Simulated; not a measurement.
# Layer-resolved density of states of Fe(111)

The density of states of Fe(111), projected onto the atoms of each layer (r²SCAN, 12 × 12 k-points in the plane). Symbols along the top name the layers, the dashed line is the Fermi level. The brightest or darkest 1 % of values share one colour.

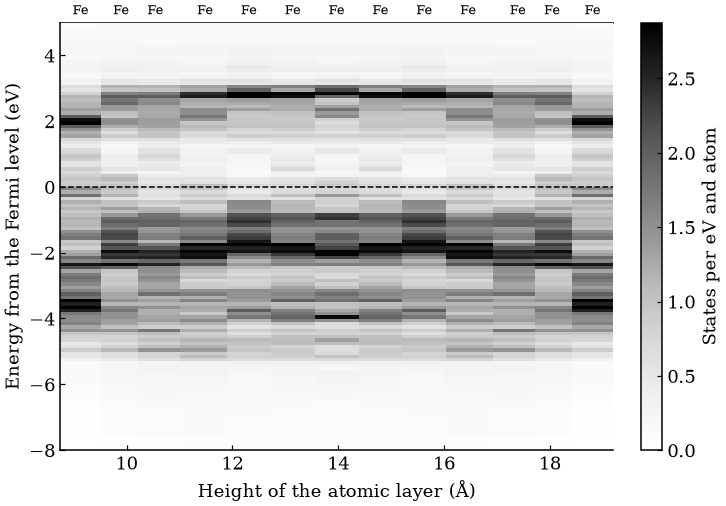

Within 1 eV of the Fermi level the lowest layer holds 1.00 states per eV and atom, the topmost 1.00 and the middle one 0.82. Of the filled states down to −8 eV, those at the surface spread less (root-mean-square width 1.44 eV) than those in the middle (1.59 eV), as atoms with fewer neighbours have narrower bands.

Unless a measurement is named, the values are calculated.

The run (SCF, bands and DOS, r2SCAN, spin-polarised, Fe, 13 atoms, k-mesh 12×12×1, cutoff 500 eV) took 19 min on 4 threads of Arm Neoverse V2, shared host.
